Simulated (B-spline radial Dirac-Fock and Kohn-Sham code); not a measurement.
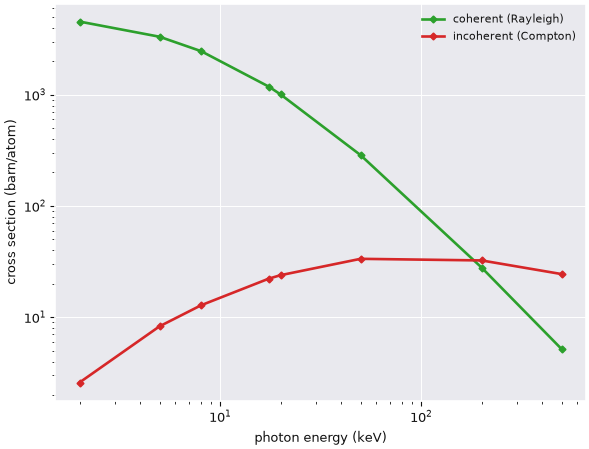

Coherent and incoherent photon scattering cross sections against photon energy, computed at the marked points and joined by straight lines. System: Th³⁺ in the configuration [Rn] 5f1, inside a Watson sphere of charge −3 and radius 2.4 Å that stands in for a crystal. The calculation used Thomson × f² and Klein–Nishina × S on Dirac–Fock densities, without anomalous dispersion (a radial B-spline solver).

Q: Where does Compton scattering overtake Rayleigh scattering?

A: Between 50.0 keV and 200 keV.

Q: What are the two cross sections at 5.000 keV?

A: Coherent 3320 b, incoherent 8.29 b.
